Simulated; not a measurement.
# Simulated STM of 1T-PtS2, 3 layers, AA, part 2 of 3

Wanted: filled- and empty-state images of 1T-PtS2, 3 layers, AA.

Plane-wave DFT, r2SCAN-D4, built-in PAW (the session's first sound run).

So far. Step 2 (Relaxing the slab): The lattice constant a goes from 3.570 to 3.543 Å.

## (3) Band densities for the images

This step: plane-wave DFT, r2SCAN-D4, built-in PAW; Tersoff-Hamann images.

In the Tersoff-Hamann model the current follows the density of the states between the Fermi level and the bias, at the tip's place. That density is a faint tail, so the mesh is dense, empty bands are added and converged tightly, and narrow windows give the spectrum.

The cell differs from the one that the last finished run ended in (c 55.042 → 29.929 Å).

input.yaml reads:

```yaml
crystal:
  lattice:
    - [3.5425075218, 0.0, 0.0]
    - [-1.7712537609, 3.0679015069, 0.0]
    - [0.0, 0.0, 29.9293857337]
  atoms:
    - { symbol: S, position: [0.6666666667, 0.3333333333, 0.2840018193] }
    - { symbol: Pt, position: [0.0, 0.0, 0.3254754041] }
    - { symbol: S, position: [0.3333333333, 0.6666666667, 0.3663974285] }
    - { symbol: S, position: [0.6666666667, 0.3333333333, 0.4589002798] }
    - { symbol: Pt, position: [0.0, 0.0, 0.5] }
    - { symbol: S, position: [0.3333333333, 0.6666666667, 0.5410997202] }
    - { symbol: S, position: [0.6666666667, 0.3333333333, 0.6336025715] }
    - { symbol: Pt, position: [0.0, 0.0, 0.6745245959] }
    - { symbol: S, position: [0.3333333333, 0.6666666667, 0.7159981807] }
kpoints:
  mp_grid: { grid: [18, 18, 1] }
hamiltonian:
  xc: r2scan
  dispersion: d4
scf:
  occupations: { method: fermi_dirac, width: 0.05 }
  convergence: { dr2_threshold: 1.0e-09 }
  n_extra_bands: 16
efield:
  axis: 3
  dipole_correction: true
  ramp_position: 0.97
  ramp_width: 0.06
output:
  band_densities:
    - { e_range: [-0.8, 0] }
    - { e_range: [-2.0, 0] }
    - { e_range: [-3.0, 0] }
    - { e_range: [0, 0.8] }
    - { e_range: [0, 2.0] }
    - { e_range: [0, 3.0] }
    - { e_range: [-3.0, -2.8] }
    - { e_range: [-2.8, -2.6] }
    - { e_range: [-2.6, -2.4] }
    - { e_range: [-2.4, -2.2] }
    - { e_range: [-2.2, -2.0] }
    - { e_range: [-2.0, -1.8] }
    - { e_range: [-1.8, -1.6] }
    - { e_range: [-1.6, -1.4] }
    - { e_range: [-1.4, -1.2] }
    - { e_range: [-1.2, -1.0] }
    - { e_range: [-1.0, -0.8] }
    - { e_range: [-0.8, -0.6] }
    - { e_range: [-0.6, -0.4] }
    - { e_range: [-0.4, -0.2] }
    - { e_range: [-0.2, 0.0] }
    - { e_range: [0.0, 0.2] }
    - { e_range: [0.2, 0.4] }
    - { e_range: [0.4, 0.6] }
    - { e_range: [0.6, 0.8] }
    - { e_range: [0.8, 1.0] }
    - { e_range: [1.0, 1.2] }
    - { e_range: [1.2, 1.4] }
    - { e_range: [1.4, 1.6] }
    - { e_range: [1.6, 1.8] }
    - { e_range: [1.8, 2.0] }
    - { e_range: [2.0, 2.2] }
    - { e_range: [2.2, 2.4] }
    - { e_range: [2.4, 2.6] }
    - { e_range: [2.6, 2.8] }
    - { e_range: [2.8, 3.0] }
  band_residual_tolerance: 0.0001
  dos: { projected: true, e_range: [-5, 4] }
  write_potential: true
  write_density: true
  volumetric_format: npy
```

Run with:

```bash
dft run input.yaml --threads 4 --pin off --max-ram 6144MiB --backend cpu --events-out ev --progress --plain --runs-dir out
```

Numbers of over 12 decimals in the logs are rounded to 6 here.

Log:

```text
[...]
Crystal: 9 atoms, lattice volume = 325.274 Å³
Basis set: ecut = 500 eV, 8341 PW (Γ), exchange–correlation on 108×108×900 points (64 copies of the dense FFT grid, shifted against one another)
Bands: 61, of which v1, the nominal top of the filled ones, is band 45 counted from 1 (44 counted from 0)
Symmetry: 6 space group operations
k-points: 37 of 324 (time reversal used)
[...]
SCF iter   1: F=—  HF=-43050.331991 eV  |F-HF|=—  |Δ(HF+E_count)|=         —  Δρ=6.30e-3  dr2=1.26e-1  dr2_τ=2.61e-1  ethr=1.77e-3  p=-0.000 e·Å  D=-7.32e-16 V/Å  ΔV_dip=0.00 eV  dr2_dipole=7.10e-8  V_vac-E_F(+/−)=5.49/5.49 eV  ⟨swp⟩=9.1  Hψ=11622  notcnv=0  defer=71
efield: sawtooth ramp at fractional position 0.9700 (set: `efield.ramp_position`, or a place that a band, a saddle search or an elastic batch's reference lends), width 0.0600; the density the first Hamiltonian is built on has a dipole p = -0.000 e·Å; the dipole correction subtracts the counter field D = -7.32e-16 V/Å, which shifts the + side's vacuum level by +0.00 eV against the − side's; the planar-averaged density in the ramp window peaks in size at 7.9e-6 e/Å³
[...]
SCF iter   2: F=—  HF=-43050.438110 eV  |F-HF|=—  |Δ(HF+E_count)|=   1.06e-1  Δρ=4.06e-3  dr2=3.40e-2  dr2_τ=1.06e-2  ethr=1.40e-4  p=-0.000 e·Å  D=-4.32e-5 V/Å  ΔV_dip=0.00 eV  dr2_dipole=2.39e-7  V_vac-E_F(+/−)=5.45/5.44 eV  ⟨swp⟩=2.4  Hψ=4142  notcnv=0  defer=294
[...]
SCF iter  16: F=-43050.439359 eV  HF=-43050.439359 eV  |F-HF|=1.09e-10  |Δ(HF+E_count)|=   1.55e-9  Δρ=6.00e-8  dr2=4.43e-11  dr2_τ=1.48e-12  ethr=1.00e-12  p=-0.000 e·Å  D=-1.62e-7 V/Å  ΔV_dip=0.00 eV  dr2_dipole=3.55e-12  V_vac-E_F(+/−)=5.41/5.41 eV  ⟨swp⟩=7.6  Hψ=7533  notcnv=0
SCF 1 converged in 16 iterations: F = -43050.439359 eV  dr2 = 4.43e-11
[...]
SCF converged after 16 iterations
[...]
Free energy (F): -43050.439359 eV
[...]
Internal energy: -43050.439357 eV  (E = F + TS)
E sigma→0 (E₀):  -43050.439358 eV
Entropy (-TS):   -0.000002 eV (-0.000 meV/atom)
Fermi energy:    2.936194 eV
Dipole field:    D = 0.000002 V/Å  (p = 0.000003 e·Å, saw-weighted, corrected)
Work function:   Φ+ = 5.4102 eV   Φ− = 5.4103 eV
Levels:          The Fermi level and band energies are counted from a zero that moves with the ramp; work functions are not
[...]
--- Band table (eV; the first three rows and the last of 37) ---
  k-point 0: bands = [... 41 lower, 1.4533, 1.4533, 1.6551, 2.1526, 4.9808, 4.9808, 5.1570, 5.1570, ... 12 higher]
  k-point 1: bands = [... 41 lower, 1.4756, 1.4871, 1.9338, 2.2349, 4.7774, 4.9157, 4.9492, 5.0946, ... 12 higher]
  k-point 2: bands = [... 41 lower, 1.5186, 1.5338, 2.2049, 2.3331, 4.3709, 4.4866, 4.6082, 4.7607, ... 12 higher]
  k-point 36: bands = [... 41 lower, 0.8659, 0.8659, 1.0266, 1.0266, 3.7178, 3.7178, 4.1216, 4.1216, ... 12 higher]
--- Band densities, each state counted as filled ---
  window                                       electrons  max residual (eV)  cut levels
  e_range: [-0.8, 0]                            0.598765             1.1e-6           0
  e_range: [-2, 0]                              7.925926             2.2e-6           0
  e_range: [-3, 0]                             15.592593             2.4e-6           0
  e_range: [0, 0.8]                             0.950617             5.3e-6           0
  e_range: [0, 2]                              11.185185             4.6e-5           0
  e_range: [0, 3]                              12.000000             4.6e-5           0
  e_range: [-3, -2.8]                           1.154321             1.6e-6           0
  e_range: [-2.8, -2.6]                         1.481481             2.0e-6           0
  e_range: [-2.6, -2.4]                         1.469136             2.0e-6           0
  e_range: [-2.4, -2.2]                         1.617284             2.0e-6           0
  e_range: [-2.2, -2]                           1.944444             2.4e-6           0
  e_range: [-2, -1.8]                           1.802469             1.8e-6           0
  e_range: [-1.8, -1.6]                         1.641975             1.9e-6           0
  e_range: [-1.6, -1.4]                         2.395062             2.2e-6           0
  e_range: [-1.4, -1.2]                         0.672840             1.8e-6           0
  e_range: [-1.2, -1]                           0.444444             1.5e-6           0
  e_range: [-1, -0.8]                           0.370370             1.4e-6           0
  e_range: [-0.8, -0.6]                         0.598765             1.1e-6           0
  e_range: [-0.6, -0.4]                         0.000000                  -           0
  e_range: [-0.4, -0.2]                         0.000000                  -           0
  e_range: [-0.2, 0]                            0.000000                  -           0
  e_range: [0, 0.2]                             0.000000                  -           0
  e_range: [0.2, 0.4]                           0.000000                  -           0
  e_range: [0.4, 0.6]                           0.037037             4.3e-6           0
  e_range: [0.6, 0.8]                           0.913580             5.3e-6           0
  e_range: [0.8, 1]                             1.037037             6.2e-6           0
  e_range: [1, 1.2]                             1.098765             6.6e-6           0
  e_range: [1.2, 1.4]                           1.777778             4.6e-5           0
  e_range: [1.4, 1.6]                           2.240741             3.6e-5           0
  e_range: [1.6, 1.8]                           2.191358             3.4e-5           0
  e_range: [1.8, 2]                             1.888889             2.3e-5           0
  e_range: [2, 2.2]                             0.697531             2.0e-5           0
  e_range: [2.2, 2.4]                           0.117284             1.4e-5           0
  e_range: [2.4, 2.6]                           0.000000                  -           0
  e_range: [2.6, 2.8]                           0.000000                  -           0
  e_range: [2.8, 3]                             0.000000                  -           0
```

Wall time 81 s (4 threads of Arm Neoverse V1, shared host); peak memory 1.9 GiB; 5.3 min of CPU time.

The column dr2 measures how far the density is from self-consistency, as an energy; F and HF (Harris–Foulkes) agree once it is small.

Numbers from this step:

```
dipole along the normal  : 3.28e-6 e·Å
decay constant at -0.8 V : 1.291 Å⁻¹
decay constant at -2 V   : 1.408 Å⁻¹
decay constant at -3 V   : 1.446 Å⁻¹
decay constant at +0.8 V : 1.269 Å⁻¹
decay constant at +2 V   : 1.241 Å⁻¹
decay constant at +3 V   : 1.242 Å⁻¹
```

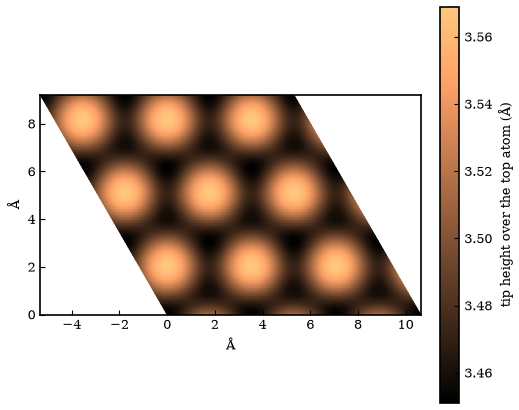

Tip height over the top atom over a1 and a2. Constant current at the density 4.886e-05 e/Å^3, sample bias +2 V. The cell is repeated, with its origin at the lower left corner.

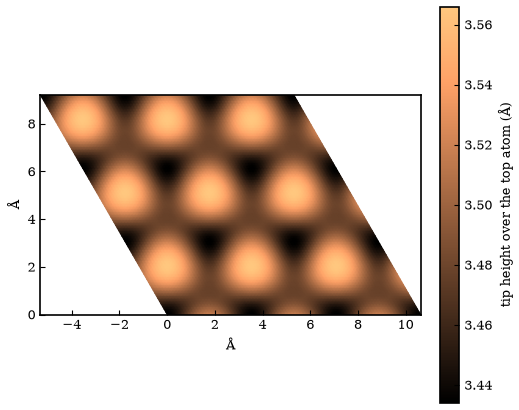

Tip height over the top atom over a1 and a2. Constant current at the density 5.512e-07 e/Å^3, sample bias -0.8 V. The cell is repeated, with its origin at the lower left corner.

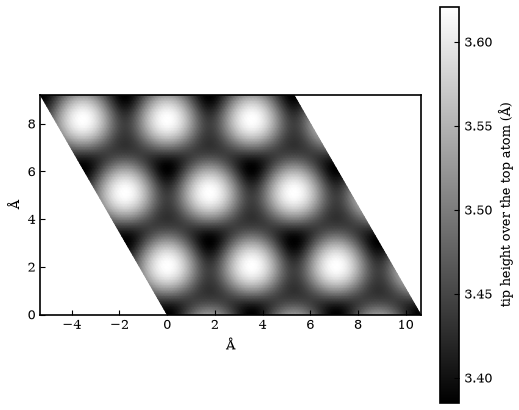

Tip height over the top atom over a1 and a2. Constant current at the density 2.665e-05 e/Å^3, sample bias -2 V. The cell is repeated, with its origin at the lower left corner.

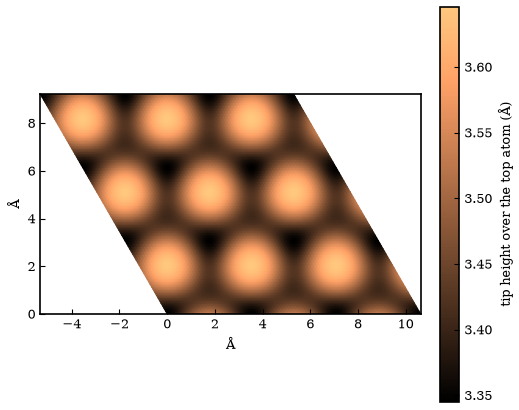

Tip height over the top atom over a1 and a2. Constant current at the density 3.480e-05 e/Å^3, sample bias -3 V. The cell is repeated, with its origin at the lower left corner.

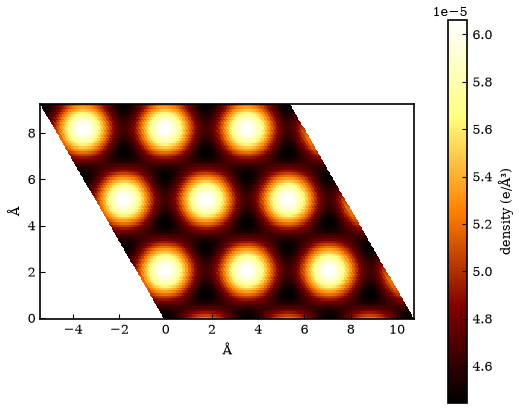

Density over a1 and a2. Constant height 3.5 Å over the top atom, sample bias +3 V. The cell is repeated, with its origin at the lower left corner.

Table of local density of states 4 A over the top atom by energy, zero at the Fermi level of the run, which the smearing sets inside the gap; values in e/(Å³ eV):

| energy (eV) | mean over the cell | over S (atom 9) | over Pt (atom 8) |
| --- | --- | --- | --- |
| -2.90 | 4.9e-7 | 1.1e-6 | 1.8e-7 |
| -2.50 | 1.2e-6 | 2.6e-6 | 4.3e-7 |
| -2.30 | 3.1e-6 | 4.7e-6 | 2.1e-6 |
| -1.90 | 3.8e-6 | 5.5e-6 | 3.0e-6 |
| -1.50 | 1.7e-5 | 2.0e-5 | 1.4e-5 |
| -1.10 | 1.2e-6 | 1.6e-6 | 8.9e-7 |
| -0.90 | 1.1e-6 | 1.3e-6 | 8.6e-7 |
| -0.50 | 0 | 0 | 0 |
| -0.10 | 0 | 0 | 0 |
| 0.10 | 0 | 0 | 0 |
| 0.50 | 5.3e-7 | 5.4e-7 | 5.3e-7 |
| 0.90 | 1.1e-5 | 1.1e-5 | 1.0e-5 |
| 1.10 | 1.2e-5 | 1.2e-5 | 1.1e-5 |
| 1.50 | 1.0e-5 | 1.2e-5 | 9.5e-6 |
| 1.90 | 7.5e-6 | 1.1e-5 | 7.3e-6 |
| 2.30 | 5.7e-9 | 4.4e-17 | 4.6e-17 |
| 2.50 | 0 | 0 | 0 |
| 2.90 | 0 | 0 | 0 |

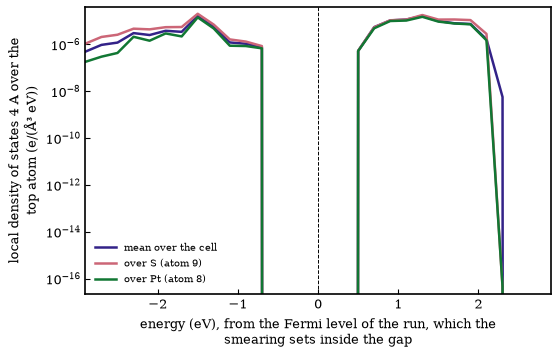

Local density of states 4 A over the top atom against energy.

States from -3 to 0 eV. Table of planar mean of the window's density by height over the top atom:

```
height over the top atom (Å)  planar mean of the window's density (e/Å³)
                        1.50                                      0.0117
                        1.75                                     0.00576
                        2.00                                     0.00279
                        2.25                                     0.00134
                        2.50                                      6.4e-4
                        2.75                                      3.1e-4
                        3.00                                      1.5e-4
                        3.25                                      7.2e-5
                        3.50                                      3.5e-5
                        3.75                                      1.7e-5
                        4.00                                      8.2e-6
                        4.25                                      4.0e-6
                        4.50                                      1.9e-6
                        4.75                                      9.4e-7
                        5.00                                      4.6e-7
                        5.25                                      2.3e-7
                        5.50                                      1.1e-7
                        5.75                                      5.4e-8
                        6.00                                      2.7e-8
                        6.25                                      1.3e-8
                        6.50                                      6.5e-9
                        6.75                                      3.2e-9
```

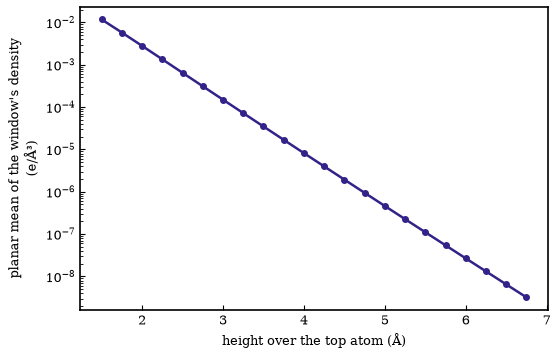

Planar mean of the window's density against height over the top atom.

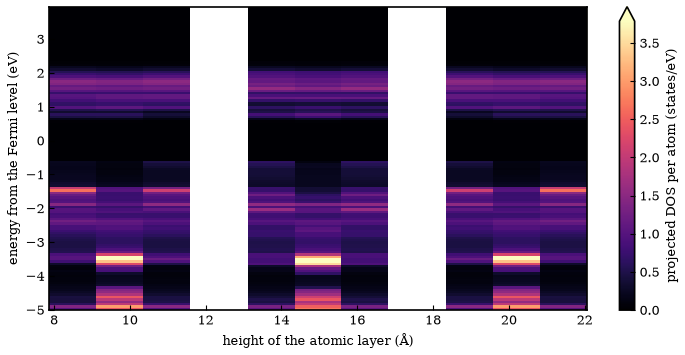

Projected DOS per atom over height of the atomic layer and energy from the Fermi level. Layers: S Pt S S Pt S S Pt S from below.

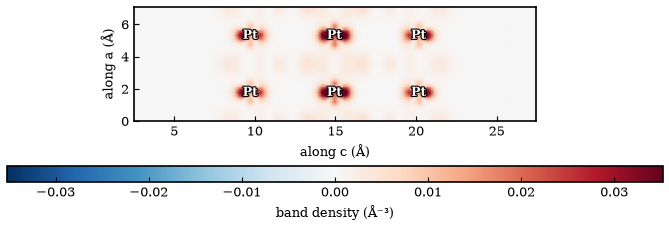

Band density in the ca plane at fractional y = 0.000, with atoms of Pt within 0.2 Å of it. The map starts off the cell's origin, so that atoms lie inside it. The far vacuum is left out of the map.

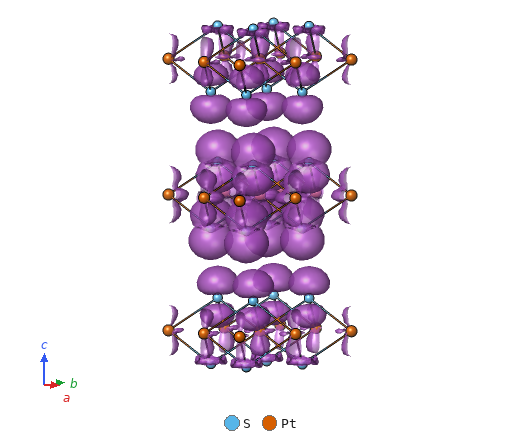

Surface of band density = 0.0099 Å⁻³, which holds about 50 % of the integral of its size. 2×2×1 cells are drawn.

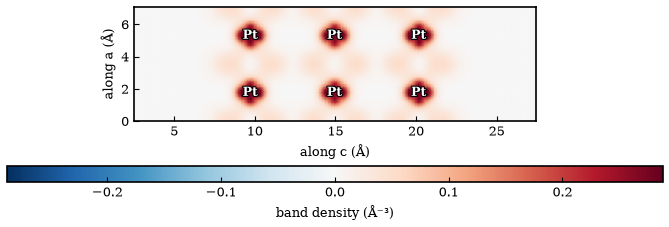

Band density in the ca plane at fractional y = 0.000, with atoms of Pt within 0.2 Å of it. The map starts off the cell's origin, so that atoms lie inside it. The far vacuum is left out of the map.

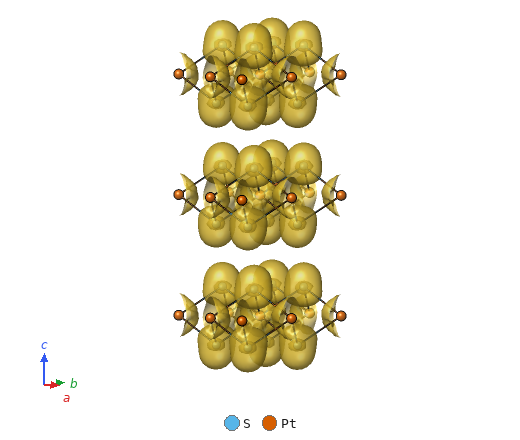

Surface of band density = 0.11 Å⁻³, which holds about 50 % of the integral of its size. 2×2×1 cells are drawn.

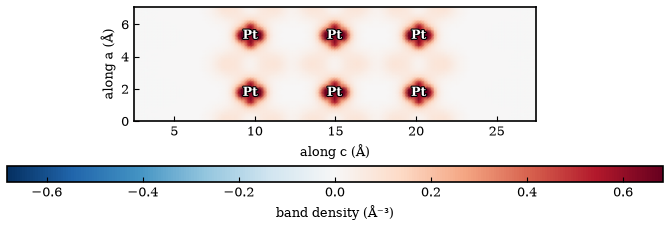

Band density in the ca plane at fractional y = 0.000, with atoms of Pt within 0.2 Å of it. The map starts off the cell's origin, so that atoms lie inside it. The far vacuum is left out of the map.

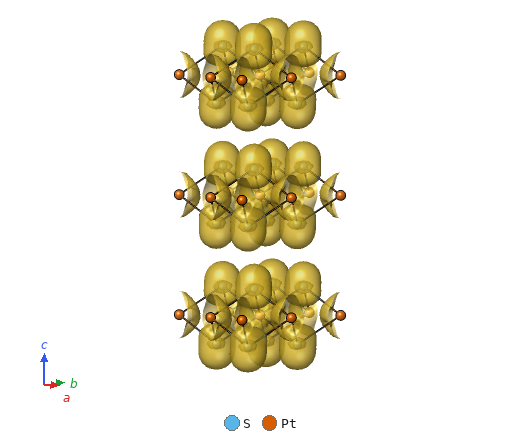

Surface of band density = 0.19 Å⁻³, which holds about 50 % of the integral of its size. 2×2×1 cells are drawn.

Over the biases and setpoints the corrugation runs from 0.11 to 0.30 Å.

## (4) The same run with other settings

A run with a changed input: it repeats the earlier run that gave the images with kpoints.mp_grid.grid from [18, 18, 1] to [5, 5, 1]; its output block differs too.

input.yaml, the sections that differ from step 3:

```yaml
kpoints:
  mp_grid: { grid: [5, 5, 1] }
output:
  band_densities: [{ e_range: [-2.0, 0] }, { e_range: [0, 2.0] }]
  write_potential: true
  write_density: true
  volumetric_format: npy
# crystal, hamiltonian, scf, efield: as in step 3
```

Log:

```text
[...]
Crystal: 9 atoms, lattice volume = 325.274 Å³
Basis set: ecut = 500 eV, 8341 PW (Γ), exchange–correlation on 108×108×900 points (64 copies of the dense FFT grid, shifted against one another)
Bands: 61, of which v1, the nominal top of the filled ones, is band 45 counted from 1 (44 counted from 0)
Symmetry: 6 space group operations
k-points: 5 of 25 (time reversal used)
[...]
SCF iter   1: F=—  HF=-43050.325061 eV  |F-HF|=—  |Δ(HF+E_count)|=         —  Δρ=6.30e-3  dr2=1.29e-1  dr2_τ=2.61e-1  ethr=1.77e-3  p=-0.000 e·Å  D=-7.32e-16 V/Å  ΔV_dip=0.00 eV  dr2_dipole=4.24e-7  V_vac-E_F(+/−)=5.45/5.45 eV  ⟨swp⟩=9.0  Hψ=1568  notcnv=0  defer=14
[...]
SCF iter  17: F=-43050.432836 eV  HF=-43050.432836 eV  |F-HF|=4.95e-10  |Δ(HF+E_count)|=  6.98e-10  Δρ=1.94e-7  dr2=5.47e-10  dr2_τ=1.65e-11  ethr=1.00e-12  p=0.000 e·Å  D=7.80e-8 V/Å  ΔV_dip=-0.00 eV  dr2_dipole=8.41e-14  V_vac-E_F(+/−)=5.39/5.39 eV  ⟨swp⟩=3.2  Hψ=835  notcnv=0
SCF 1 converged in 17 iterations: F = -43050.432836 eV  dr2 = 5.47e-10
[...]
SCF converged after 17 iterations
[...]
Free energy (F): -43050.432836 eV
[...]
Internal energy: -43050.432836 eV  (E = F + TS)
E sigma→0 (E₀):  -43050.432836 eV
Entropy (-TS):   -0.000000 eV (-0.000 meV/atom)
Fermi energy:    2.969951 eV
Dipole field:    D = -0.000000 V/Å  (p = -0.000000 e·Å, saw-weighted, corrected)
Work function:   Φ+ = 5.3853 eV   Φ− = 5.3853 eV
[...]
--- Band table (eV; the first three rows and the last of 5) ---
  k-point 0: bands = [... 41 lower, 1.4458, 1.4458, 1.6437, 2.1393, 4.9676, 4.9676, 5.1554, 5.1554, ... 12 higher]
  k-point 1: bands = [... 41 lower, 1.4712, 1.4984, 1.9186, 2.2455, 3.7348, 3.8715, 4.1244, 4.5153, ... 12 higher]
  k-point 2: bands = [... 41 lower, 0.3409, 0.4285, 0.8445, 1.2464, 4.1375, 4.4856, 4.5835, 4.8549, ... 12 higher]
  k-point 4: bands = [... 41 lower, 0.5995, 0.8006, 1.0431, 1.2003, 3.9464, 3.9666, 4.1865, 4.2497, ... 12 higher]
--- Band densities, each state counted as filled ---
  window                                       electrons  max residual (eV)  cut levels
  e_range: [-2, 0]                              7.360000             1.5e-6           0
  e_range: [0, 2]                              11.200000             4.5e-4           0
```

The job ended after 14 s (4 threads; peak memory 1.2 GiB).

```
                                    quantity  this run  earlier run  difference
                decay constant at -2 V (Å⁻¹)     1.403        1.408     -0.0048
corrugation at -2 V, setpoint from 3.5 Å (Å)    0.2334       0.2383     -0.0049
                decay constant at +2 V (Å⁻¹)     1.250        1.241      0.0096
corrugation at +2 V, setpoint from 3.5 Å (Å)    0.1261       0.1189      0.0072
```

Nothing in the table moves by 0.01 in its unit. The run took 17 SCF cycles against 16.

The change did no harm here.

(Continued in part 3 of 3.)

[Logs are printed without paths, hosts, clocks, repeated set-up lines and the standing remarks that a program may print on its own settings, such as how far it seeks lower states.]

[Hosts, paths, dates, database ids (printed as entryN), source tags and the programs' standing remarks are cut or masked in the printed files.]
